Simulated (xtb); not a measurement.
# Molecular dynamics of CH5ClFHfN (part 1 of 2)

The run: molecular dynamics of CH5ClFHfN. Method and program: GFN2-xTB (xtb 6.7.1).

The geometry was optimised with GFN2-xTB.

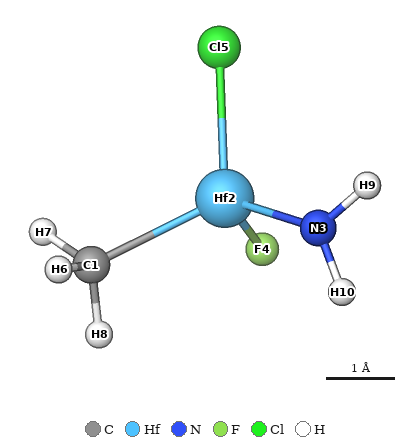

*The structure as given in the input (ball-and-stick view, seen at a tilt; atoms are numbered from 1 in the order of the input). Sticks mark near contacts.*

Bond lengths as drawn: Cl–Hf 2.30 Å, C–H 1.10 Å, C–Hf 2.22 Å, F–Hf 1.89 Å, Hf–N 2.02 Å and H–N 1.02 Å.

The input (mol.xyz):
```
10

C     -1.385186    -0.504219     0.907833
Hf     0.072464     0.124367    -0.641385
N      1.850041     0.824193    -0.000183
F      0.363949    -1.545991    -1.480215
Cl    -0.824600     1.349568    -2.371101
H     -1.543176     0.114908     1.798217
H     -2.373535    -0.648812     0.442672
H     -1.067425    -1.493222     1.270920
H      2.414495     1.534482    -0.465237
H      2.492973     0.244726     0.538480
```

File detailed.inp:
```
$chrg 0
$spin 0
$md
   temp=500
   time=0.2
   step=0.1
   dump=20
   hmass=1
   shake=0
   nvt=false
$end
```

Hardware: 1 thread of Intel Xeon @ 2.50GHz (Skylake/Cascade Lake), 189 GiB of memory available, shared host.

Launched with:
```bash
xtb -I detailed.inp --md --gfn2 -- mol.xyz > out.txt
```

The program's output:
```
* xtb version 6.7.1
   ID    Z sym.   atoms
    1    6 C      1
    2   72 Hf     2
    3    7 N      3
    4    9 F      4
    5   17 Cl     5
    6    1 H      6-10

           -------------------------------------------------
          |                Calculation Setup                |
           -------------------------------------------------

          program call               : xtb -I detailed.inp --md --gfn2 -- mol.xyz
          coordinate file            : mol.xyz
          omp threads                :                     1

           -------------------------------------------------
          |                 G F N 2 - x T B                 |
           -------------------------------------------------

      * Hamiltonian:
        H0-scaling (s, p, d)           1.850000    2.230000    2.230000
        zeta-weighting                 0.500000
      * Dispersion:
        s8                             2.700000
        a1                             0.520000
        a2                             5.000000
        s9                             5.000000
      * Repulsion:
        kExp                           1.500000    1.000000
        rExp                           1.000000
      * Coulomb:
        alpha                          2.000000
        third order                    shell-resolved
        anisotropic                    true
        a3                             3.000000
        a5                             4.000000
        cn-shift                       1.200000
        cn-exp                         4.000000
        max-rad                        5.000000

          ...................................................
          :                      SETUP                      :
          :.................................................:
          :  # basis functions                  37          :
          :  # atomic orbitals                  35          :
          :  # shells                           17          :
          :  # electrons                        32          :
          :  max. iterations                   250          :
          :  Hamiltonian                  GFN2-xTB          :
          :  restarted?                      false          :
          :  GBSA solvation                  false          :
          :  PC potential                    false          :
          :  electronic temp.          300.0000000     K    :
          :  accuracy                    1.0000000          :
          :  -> integral cutoff          0.2500000E+02      :
          :  -> integral neglect         0.1000000E-07      :
          :  -> SCF convergence          0.1000000E-05 Eh   :
          :  -> wf. convergence          0.1000000E-03 e    :
          :  Broyden damping             0.4000000          :
          :  net charge                          0          :
          :  unpaired electrons                  0          :
          ...................................................

 iter      E             dE          RMSdq      gap      omega  full diag
   1     -5.5088759 -0.550888E+01  0.311E+01    0.13       0.0  T
   2    -14.6760098 -0.916713E+01  0.235E+01    9.86       1.0  T
   3    -16.4911287 -0.181512E+01  0.146E+01    6.88       1.0  T
   4    -17.8305062 -0.133938E+01  0.101E+01    3.22       1.0  T
   5    -17.9046344 -0.741281E-01  0.101E+01    2.95       1.0  T
   6    -18.2102978 -0.305663E+00  0.766E+00    2.79       1.0  T
   7    -18.4744636 -0.264166E+00  0.600E+00    1.48       1.0  T
   8    -16.8569807  0.161748E+01  0.162E+01    0.31       1.0  T
   9    -15.6066666  0.125031E+01  0.196E+01    0.19       1.0  T
  10    -15.2050455  0.401621E+00  0.204E+01    0.16       1.0  T
  11    -15.2850863 -0.800408E-01  0.202E+01    0.16       1.0  T
  12    -16.9532005 -0.166811E+01  0.155E+01    0.33       1.0  T
  13    -18.4465806 -0.149338E+01  0.539E+00    1.47       1.0  T
  14    -18.5525566 -0.105976E+00  0.372E+00    2.04       1.0  T
  15    -18.5984045 -0.458478E-01  0.239E+00    2.56       1.0  T
  16    -18.5837181  0.146864E-01  0.252E+00    2.36       1.0  T
  17    -18.5857679 -0.204984E-02  0.255E+00    2.37       1.0  T
  18    -18.5843108  0.145713E-02  0.261E+00    2.88       1.0  T
  19    -18.5852167 -0.905945E-03  0.265E+00    2.85       1.0  T
  20    -18.5808900  0.432665E-02  0.293E+00    2.78       1.0  T
  21    -18.5844955 -0.360544E-02  0.252E+00    2.89       1.0  T
  22    -18.5921995 -0.770401E-02  0.168E+00    3.04       1.0  T
  23    -18.5998825 -0.768296E-02  0.117E+00    3.02       1.0  T
  24    -18.6026430 -0.276053E-02  0.827E-01    3.06       1.0  T
  25    -18.6041968 -0.155382E-02  0.502E-01    2.84       1.0  T
  26    -18.6040756  0.121251E-03  0.483E-01    2.79       1.0  T
  27    -18.6033761  0.699512E-03  0.581E-01    2.71       1.0  T
  28    -18.6035583 -0.182273E-03  0.505E-01    2.74       1.0  T
  29    -18.6037386 -0.180252E-03  0.431E-01    2.76       1.0  T
  30    -18.6039439 -0.205308E-03  0.344E-01    2.79       1.0  T
  31    -18.6040735 -0.129618E-03  0.253E-01    2.82       1.0  T
  32    -18.6041506 -0.771174E-04  0.174E-01    2.85       1.0  T
  33    -18.6041994 -0.487491E-04  0.967E-02    2.88       1.0  T
  34    -18.6042181 -0.186906E-04  0.356E-02    2.90       1.0  T
  35    -18.6042203 -0.227885E-05  0.183E-02    2.91       1.7  T
  36    -18.6042212 -0.835285E-06  0.742E-03    2.91       4.3  T
  37    -18.6042214 -0.204394E-06  0.928E-04    2.92      34.1  T
  38    -18.6042213  0.305587E-07  0.242E-03    2.92      13.1  T
  39    -18.6042213 -0.383226E-08  0.243E-03    2.92      13.0  T
  40    -18.6042214 -0.225354E-07  0.114E-03    2.92      27.8  T
  41    -18.6042214 -0.506015E-08  0.285E-04    2.92     110.9  T

   *** convergence criteria satisfied after 41 iterations ***

         #    Occupation            Energy/Eh            Energy/eV
      -------------------------------------------------------------
         1        2.0000           -1.0592224             -28.8229
       ...           ...                  ...                  ...
        10        2.0000           -0.4744822             -12.9113
        11        2.0000           -0.4660637             -12.6822
        12        2.0000           -0.4345527             -11.8248
        13        2.0000           -0.4298965             -11.6981
        14        2.0000           -0.4259238             -11.5900
        15        2.0000           -0.3922587             -10.6739
        16        2.0000           -0.3824529             -10.4071 (HOMO)
        17                         -0.2752668              -7.4904 (LUMO)
        18                         -0.2721272              -7.4050
        19                         -0.2612566              -7.1092
        20                         -0.2515352              -6.8446
        21                         -0.2398016              -6.5253
       ...                                ...                  ...
        35                          0.6101218              16.6023
      -------------------------------------------------------------
                  HL-Gap            0.1071861 Eh            2.9167 eV
             Fermi-level           -0.3288599 Eh           -8.9487 eV

 SCC (total)                   0 d,  0 h,  0 min,  0.022 sec
 SCC setup                      ...        0 min,  0.000 sec (  0.772%)
 Dispersion                     ...        0 min,  0.000 sec (  0.456%)
 classical contributions        ...        0 min,  0.000 sec (  0.098%)
 integral evaluation            ...        0 min,  0.002 sec (  7.785%)
 iterations                     ...        0 min,  0.017 sec ( 76.720%)
 molecular gradient             ...        0 min,  0.003 sec ( 13.529%)
 printout                       ...        0 min,  0.000 sec (  0.566%)

         :::::::::::::::::::::::::::::::::::::::::::::::::::::
         ::                     SUMMARY                     ::
         :::::::::::::::::::::::::::::::::::::::::::::::::::::
         :: total energy             -18.499557823695 Eh    ::
         :: gradient norm              0.000042025946 Eh/a0 ::
         :: HOMO-LUMO gap              2.916683566233 eV    ::
         ::.................................................::
         :: SCC energy               -18.604203798856 Eh    ::
         :: -> isotropic ES            0.020845350882 Eh    ::
         :: -> anisotropic ES         -0.002929598870 Eh    ::
         :: -> anisotropic XC         -0.000186012101 Eh    ::
         :: -> dispersion             -0.004743987972 Eh    ::
         :: repulsion energy           0.104645975161 Eh    ::
         :: add. restraining           0.000000000000 Eh    ::
         :: total charge               0.000000000000 e     ::
         :::::::::::::::::::::::::::::::::::::::::::::::::::::

           -------------------------------------------------
          |                Property Printout                |
           -------------------------------------------------

    * Orbital Energies and Occupations
```

The xtb run behind this (10 atoms in its input) took 19 s (wall time) on one thread of Intel Xeon at 2.5 GHz (Skylake/Cascade Lake). The machine was shared, so the time is rough.
